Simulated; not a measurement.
# Where Li sits on Al(100)

Li atoms on one face of an Al(100) slab of four planes, one for every nine atoms of the outermost plane. The atoms were relaxed with PBE. Deeper planes are drawn paler.

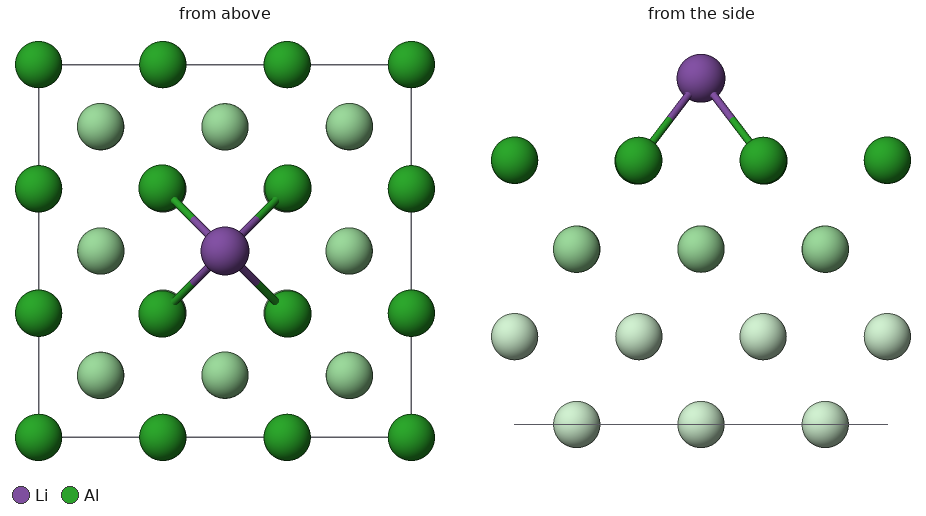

Each Li sits in a hollow between four atoms, 1.90 Å above the outermost plane of Al, with Li–Al distances of 2.80 Å. Whether another site would be lower in energy isn't told by this run.

The run (relaxation of atoms, PBE, LiAl36, 37 atoms, k-mesh 4×4×1, cutoff 420 eV) took 3.7 min on 2 threads of Intel Xeon Platinum 8259CL at 2.50GHz (Skylake/Cascade Lake), shared host.
